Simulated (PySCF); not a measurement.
C7H13AlS2 (AlMe2(sacsac))

```tsv
atom	x (Å)	y (Å)	z (Å)
Al	1.7835	-0.0416	0.2800
C	1.3949	-0.6417	2.1075
H	0.3124	-0.6868	2.3115
H	1.8427	0.0349	2.8556
H	1.8074	-1.6481	2.2957
C	3.6067	0.2072	-0.3983
H	3.6331	0.5384	-1.4488
H	4.1866	-0.7292	-0.3298
H	4.1522	0.9580	0.1989
S	0.5351	1.8728	-0.1690
C	-1.0822	1.3469	-0.1213
C	-2.0684	2.4396	0.1777
C	-1.5992	0.0723	-0.3707
C	-1.0201	-1.0782	-0.9284
C	-1.9726	-2.1481	-1.3821
S	0.6130	-1.4213	-1.2073
H	-3.0973	2.1550	-0.0815
H	-2.0296	2.6792	1.2532
H	-1.7937	3.3602	-0.3584
H	-2.6884	0.0126	-0.2775
H	-2.8647	-1.7204	-1.8626
H	-2.3112	-2.7189	-0.5001
H	-1.4831	-2.8530	-2.0661
```

Geometry: PBE0-D3(BJ)/def2-SVP.

The calculation used CAM-B3LYP/def2-SVPD, SCF density, gas phase in PySCF.

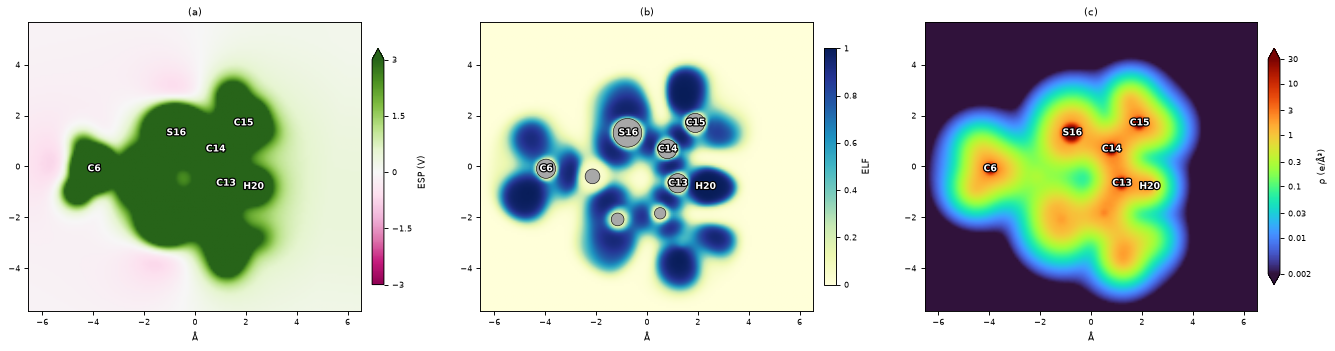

Figure 1. (a) molecular electrostatic potential; (b) electron localisation function; (c) total electron density on the plane of atoms C13, C14 and C15. Grey discs cover the atomic cores in the ELF map.

Describe what can be read from this map.

The plane passes through C, S and H nuclei. C–C (1.40 Å): the density is about 2 e/Å³ at the midpoint; the ELF peaks at about 0.95 between the atoms, as expected for a covalent bond. C–S (1.69 Å): the density is about 1.5 e/Å³ at the midpoint; the ELF peaks at about 0.95 between the atoms (localised, covalent bonding). C–H (1.09 Å): the density is about 1.9 e/Å³ at the midpoint; the ELF climbs to about 1 towards the hydrogen, as it does in any bond to H; an ordinary covalent bond to hydrogen. C–C (1.50 Å): ρ at the midpoint is about 1.7 e/Å³; the ELF peaks at about 0.95 between the atoms; a shared electron pair. The ELF also peaks beside S10 and S16, away from the bonds: lone-pair regions. In this plane, outside the dense part of the molecule, the potential is most negative (−0.7 V) near C6.

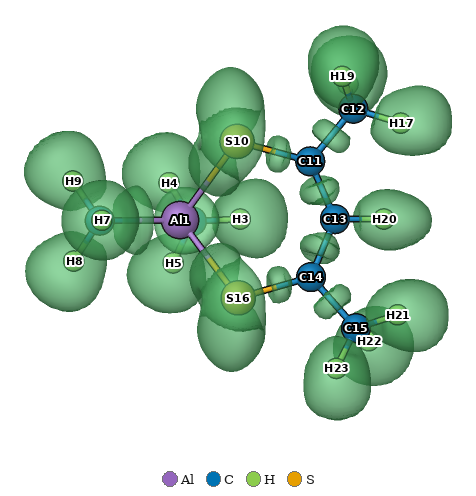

Figure 2. Isosurface of the electron localisation function at 0.8 (green), seen across its widest extent. Only the valence region is drawn (cores and ρ < 0.01 e/Å³ removed).

Identify the bonds, lone pairs and shells in this picture.

The ELF exceeds this value in two regions between bonded Al–C atoms (shared pairs), four regions between bonded C–C atoms (shared pairs), two regions between bonded C–S atoms (shared pairs), 13 regions around hydrogen nuclei and two regions on S in which the atom's valence shell and bonds are merged.

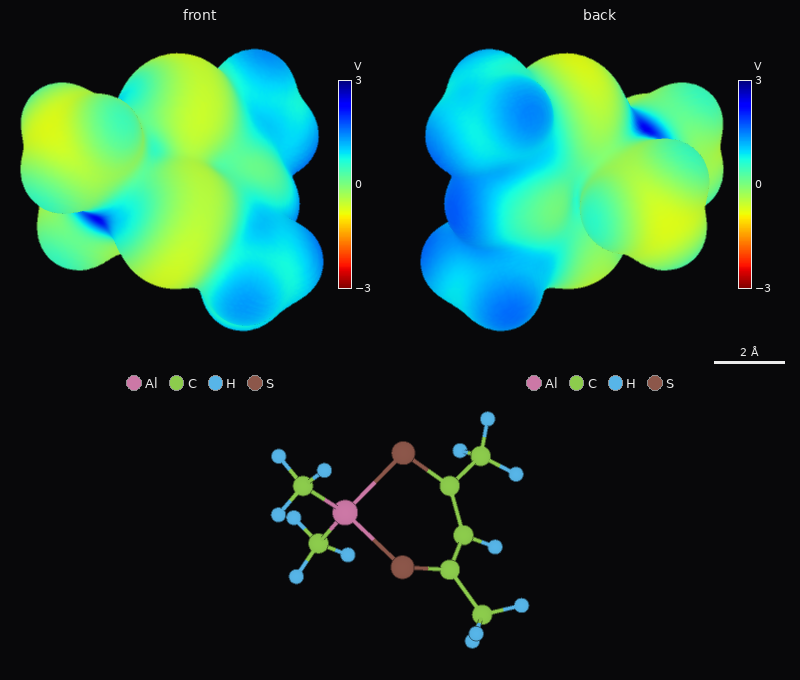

Figure 3. The electrostatic potential painted on the density surface at 0.004 e/bohr³, seen from the front and from behind; the colour scale runs from red (negative) to blue (positive). The bare structure is drawn below in the same view.

Where is the surface potential most negative and most positive?

The most negative region (about −0.7 V) lies over C2, C6 and S10, the most positive (about +2.0 V) over Al1.

The TDDFT CAM-B3LYP/def2-SVPD run behind this (23 atoms in its input) needed 60 s on 2 threads of AMD EPYC 9R45, with a peak memory of 2.3 GiB. The host was shared with other jobs.
